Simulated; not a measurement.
# Calculations on BH$_{3}$OClF

**1. Relaxation**

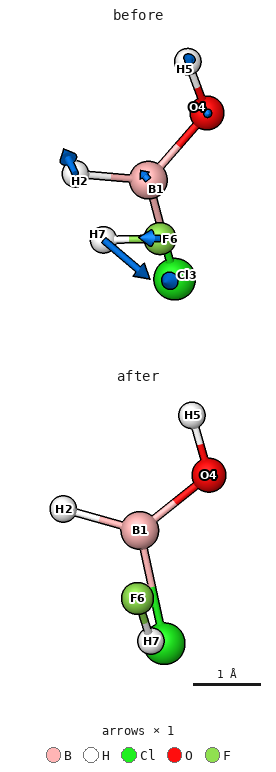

The structure of BH3OClF before (top) and after (bottom) a relaxation, at one scale. The blue arrows give the displacements, at their true length.

A ball-and-stick model, seen from a free direction.

The run was meant to prepare an end point of a later path (reaction) calculation, from a guessed geometry; whether the relaxed structure still is that end point isn't judged here.

Computed with RKS B3LYP-D4/def2-SVP.

Input
```yaml
crystal:
  periodic: [false, false, false]
  atoms:
    - { symbol: B, position_ang: [0.059162, -0.335419, -0.07942] }
    - { symbol: H, position_ang: [0.065926, -0.478692, 1.112435] }
    - { symbol: Cl, position_ang: [1.615574, -0.240675, -0.901711] }
    - { symbol: O, position_ang: [-1.065126, -0.361452, -0.809915] }
    - { symbol: H, position_ang: [-1.872811, -0.397752, -0.282305] }
    - { symbol: F, position_ang: [0.029448, 1.987108, 0.913932] }
    - { symbol: H, position_ang: [0.367226, 1.323482, 1.465883] }
basis:
  gaussian: { orbitals: def2-SVP }
hamiltonian:
  xc: b3lyp
  dispersion: d4
relax:
  f_tol: 0.03
  max_steps: 50
output:
  orbitals: {}
```

Run as
```bash
dft run input.yaml --threads 1 --pin off --max-ram 2048MiB --backend cpu --events-out ev --progress --plain --runs-dir out
```

Question: Summarise the run.

Answer: After 16 accepted moves (21 points after the start) the energy has fallen by 0.156 eV. The largest force component goes from 0.25 to 0.02 eV/Å. The line search rejected the trial steps at points 1, 10, 14, 18, 20 of the run, counted from 0. H7 moves most after the best rigid fit: 0.94 Å. By element the largest moves are H 0.94 Å, Cl 0.45 Å, F 0.37 Å, B 0.21 Å, O 0.11 Å. Among the contacts that change: B1–Cl3 1.763 → 1.791 Å, F6–H7 0.927 → 0.933 Å, B1–O4 1.341 → 1.337 Å. Among the angles between lasting bonds that change: Cl3–B1–O4 119.2° → 116.8°.

**2. Relaxation**

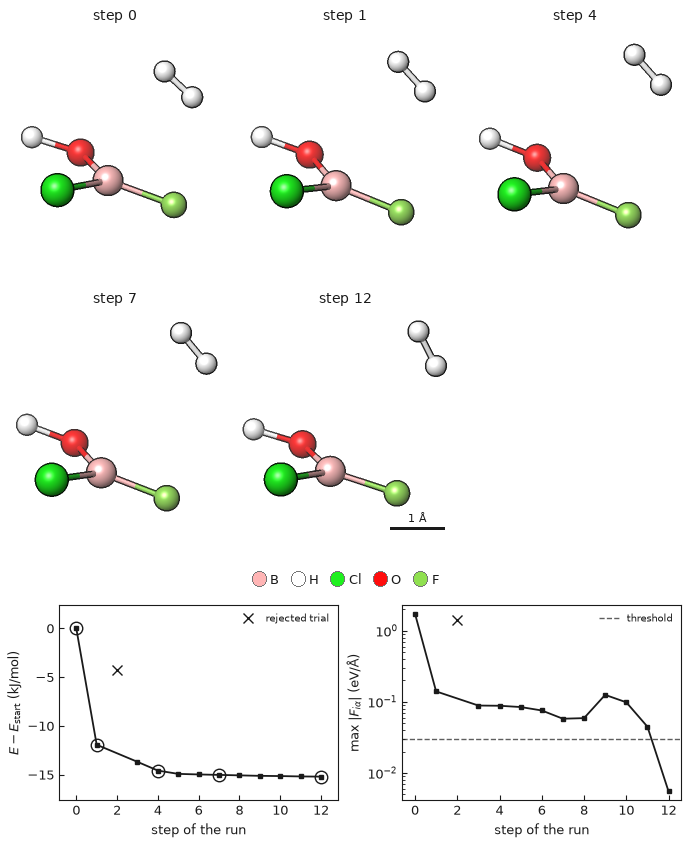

Frames of a relaxation of BH3OClF, marked on the history of the run. A ball-and-stick model, seen from a free direction.

The run was meant to prepare an end point of a later path (reaction) calculation, from a guessed geometry; whether the relaxed structure still is that end point isn't judged here.

These are results of RKS B3LYP-D4/def2-SVP, not measurements.

The input:
```yaml
crystal:
  periodic: [false, false, false]
  atoms:
    - { symbol: B, position_ang: [-0.030122, 0.497343, -0.363515] }
    - { symbol: H, position_ang: [0.112386, -0.075602, 1.960472] }
    - { symbol: Cl, position_ang: [1.387089, -0.44433, -0.877084] }
    - { symbol: O, position_ang: [-1.281842, 0.026093, -0.472865] }
    - { symbol: H, position_ang: [-1.328026, -0.869273, -0.829832] }
    - { symbol: F, position_ang: [0.15298, 1.726783, 0.086523] }
    - { symbol: H, position_ang: [0.186935, 0.635587, 1.915202] }
basis:
  gaussian: { orbitals: def2-SVP }
hamiltonian:
  xc: b3lyp
  dispersion: d4
relax:
  f_tol: 0.03
  max_steps: 50
```

Launched with:
```bash
dft run input.yaml --threads 1 --pin off --max-ram 2048MiB --backend cpu --events-out ev --progress --plain --runs-dir out
```

Describe the path.

After 11 accepted moves (12 points after the start) the energy has fallen by 15.2 kJ/mol. The largest force component goes from 1.7 to 0.0055 eV/Å. The line search rejected the trial step at point 2 of the run, counted from 0. H2 moves most after the best rigid fit: 0.67 Å. Largest moves by element: H 0.67 Å, O 0.24 Å, B 0.22 Å, Cl 0.18 Å, F 0.18 Å. Near-neighbour distances that change, for instance: H2–H7 0.717 → 0.760 Å. From step 0 to 1: H2 moves most (0.20 Å), energy −11.9 kJ/mol. From step 1 to 4: H2 moves most (0.18 Å), energy −2.65 kJ/mol. From step 4 to 7: H2 moves most (0.16 Å), energy −0.44 kJ/mol. From step 7 to 12: H2 moves most (0.16 Å), energy −0.18 kJ/mol.

```
step  E − E(0), kJ/mol  largest force component, eV/Å      note
   0              0.00                         1.7399          
   1            -11.92                         0.1402          
   2             -4.30                         1.4295  rejected
   3            -13.67                         0.0887          
   4            -14.57                         0.0881          
   5            -14.91                         0.0845          
   6            -14.96                         0.0756          
   7            -15.01                         0.0579          
   8            -15.06                         0.0590          
   9            -15.11                         0.1254          
  10            -15.13                         0.0985          
  11            -15.17                         0.0447          
  12            -15.19                         0.0055
```

**3. Path**

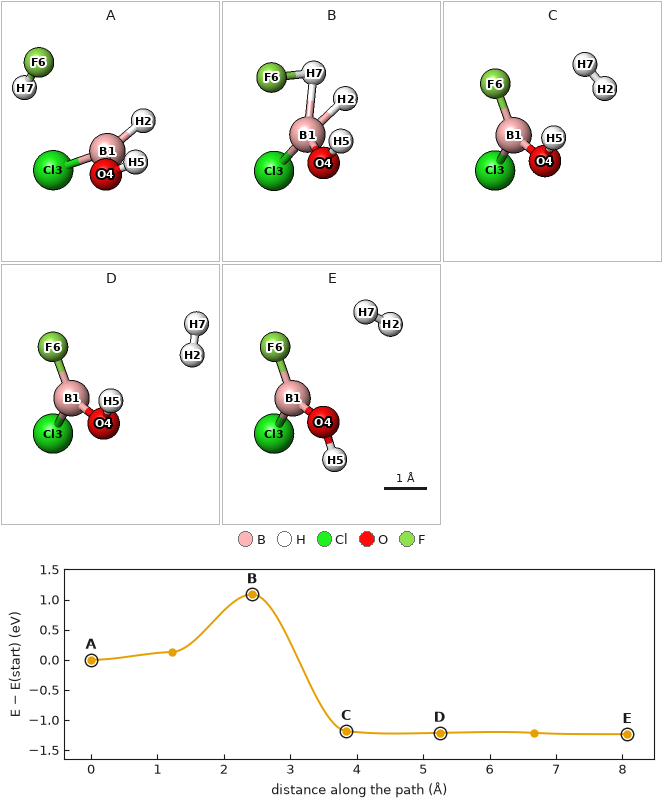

A search for the minimum-energy path of BH3OClF, made up at the start of BH$_{2}$OCl and HF by the nudged elastic band. Images are numbered from 0 (start) to 6 (end). Frames A to E are images 0, 2, 3, 4, 6. The picture is a ball-and-stick view, seen from a free direction.

Theory: RKS B3LYP-D4/def2-SVP.

Input file:
```yaml
crystal:
  periodic: [false, false, false]
  atoms:
    - { symbol: B, position_ang: [-0.053593, -0.471112, 0.031073] }
    - { symbol: H, position_ang: [-0.156911, -1.02988, 1.087561] }
    - { symbol: Cl, position_ang: [1.579781, 0.033523, -0.504033] }
    - { symbol: O, position_ang: [-1.06224, -0.246553, -0.816913] }
    - { symbol: H, position_ang: [-1.920388, -0.52336, -0.469303] }
    - { symbol: F, position_ang: [0.021361, 1.954583, 1.293409] }
    - { symbol: H, position_ang: [0.79139, 1.779398, 0.797106] }
basis:
  gaussian: { orbitals: def2-SVP }
hamiltonian:
  xc: b3lyp
  dispersion: d4
neb:
  order_check: false
  images: 5
  f_tol: 0.05
  max_iterations: 60
  final_atoms:
    - { symbol: B, position_ang: [-0.16964979, 0.5925027, -0.53280496] }
    - { symbol: H, position_ang: [0.53336386, -0.33370059, 2.50239162] }
    - { symbol: Cl, position_ang: [1.24111009, -0.19011988, -1.27487634] }
    - { symbol: O, position_ang: [-1.40292952, 0.06764861, -0.59636497] }
    - { symbol: H, position_ang: [-1.45001559, -0.76985194, -1.07368366] }
    - { symbol: F, position_ang: [0.00354507, 1.73840993, 0.10095954] }
    - { symbol: H, position_ang: [0.44397588, 0.39171017, 2.29327877] }
  initial_path:
    images:
      - { positions_ang: [[-0.053593, -0.471112, 0.031073], [-0.156911, -1.02988, 1.087561], [1.579781, 0.033523, -0.504033], [-1.06224, -0.246553, -0.816913], [-1.920388, -0.52336, -0.469303], [0.021361, 1.954583, 1.293409], [0.79139, 1.779398, 0.797106]] }
      - { positions_ang: [[-0.03417619, -0.3106643, 0.01814685], [-0.11575033, -0.70918609, 1.23498894], [1.59917505, 0.03998903, -0.63487611], [-1.10770401, -0.14793138, -0.79182596], [-1.85179248, -0.61739314, -0.5091952], [0.12746212, 1.79621177, 1.05786246], [0.58218586, 1.4455731, 1.04379903]] }
      - { positions_ang: [[-0.01475939, -0.15021659, 0.0052207], [-0.07458967, -0.38849217, 1.38241688], [1.61856911, 0.04645505, -0.76571923], [-1.15316803, -0.04930975, -0.76673892], [-1.78319697, -0.71142628, -0.54908741], [0.23356323, 1.63784055, 0.82231593], [0.37298171, 1.11174819, 1.29049205]] }
      - { positions_ang: [[0.00465742, 0.01023111, -0.00770545], [-0.033429, -0.06779826, 1.52984482], [1.63796316, 0.05292108, -0.89656234], [-1.19863204, 0.04931187, -0.74165189], [-1.71460145, -0.80545942, -0.58897961], [0.33966435, 1.47946932, 0.58676939], [0.16377757, 0.77792329, 1.53718508]] }
      - { positions_ang: [[-0.05344498, 0.20432164, -0.18273862], [0.15550195, -0.15643237, 1.85402709], [1.5056788, -0.02809257, -1.02266701], [-1.2667312, 0.05542412, -0.69322291], [-1.62640617, -0.79359026, -0.75054763], [0.22762459, 1.56578286, 0.42483277], [0.25717701, 0.64918558, 1.78921631]] }
      - { positions_ang: [[-0.11154739, 0.39841217, -0.35777179], [0.34443291, -0.24506648, 2.17820935], [1.37339445, -0.10910622, -1.14877167], [-1.33483036, 0.06153637, -0.64479394], [-1.53821088, -0.7817211, -0.91211564], [0.11558483, 1.6520964, 0.26289615], [0.35057644, 0.52044787, 2.04124754]] }
      - { positions_ang: [[-0.16964979, 0.5925027, -0.53280496], [0.53336386, -0.33370059, 2.50239162], [1.24111009, -0.19011988, -1.27487634], [-1.40292952, 0.06764861, -0.59636497], [-1.45001559, -0.76985194, -1.07368366], [0.00354507, 1.73840993, 0.10095954], [0.44397588, 0.39171017, 2.29327877]] }
```

Launched with:
```bash
dft run input.yaml --threads 1 --pin off --max-ram 2048MiB --backend cpu --events-out ev --progress --plain --runs-dir out
```

**Describe the mechanism and the energy profile.**

Breaking: B1–H2 (1.20 → 1.36 at the top → 3.25 Å), F6–H7 (0.93 → 1.16 at the top → 2.61 Å). Forming: B1–F6 (2.74 → 1.67 at the top → 1.32 Å), H2–H7 (2.98 → 1.04 at the top → 0.76 Å). Forward barrier 1.09 eV, backward barrier 2.32 eV, with image 2 at the top; the reaction energy is −1.23 eV. The band converged in 26 iterations. The largest component of the band force went from 71 to 0.035 eV/Å. The climbing image converged on the top of the path. Its vibrational analysis gives one imaginary mode (1193i cm⁻¹), as a transition state must have.

Limits of the set-up: the start holds two separate molecules, 2.3 Å apart at their closest, whose relative position is a soft coordinate.

Cost: 4.3 min on 1 thread of Arm Neoverse V2, with other jobs on the host, peak memory 0.16 GiB.
